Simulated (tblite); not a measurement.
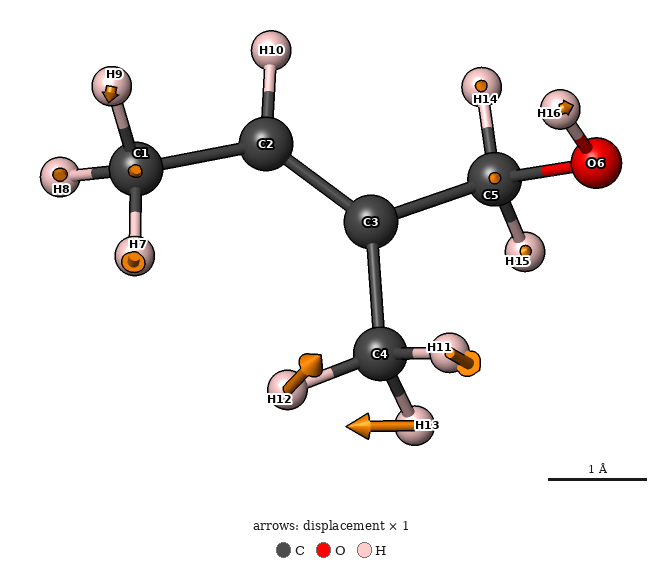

This is a relaxation of C$_{5}$H$_{10}$O. The starting structure is drawn; orange arrows show the displacements, at their true length. The two geometries are superimposed by the best rigid fit.

Style: ball-and-stick. Shown at a tilt.

Method: GFN2-xTB geometry optimisation, gas phase (tblite). 

### Atoms of which element are displaced furthest, and by how much?

Hydrogen: up to 0.77 Å, against 0.12 Å for carbon.

### What happened in the run?

The energy falls by 1.89 kcal/mol in 116 geometry steps. The largest move after the best rigid fit is that of H12, 0.77 Å. Largest moves by element: H 0.77 Å, C 0.12 Å, O 0.06 Å. Some distances before and after: C4–H13 1.110 → 1.090 Å, C5–O6 1.429 → 1.414 Å, C2–C3 1.341 → 1.327 Å, C2–H10 1.097 → 1.084 Å. Among the angles between lasting bonds that change: O6–C5–H15 108.6° → 105.0°, C3–C5–O6 109.1° → 112.5°, C5–O6–H16 106.0° → 108.3°. Groups turn about C3–C4 by about 45°.

The GFN2-xTB geometry optimisation behind this (16 atoms in its input) took 0.53 s of wall time on one thread of Arm Neoverse V1, with a peak memory of 0.18 GiB. The host was shared with other jobs.
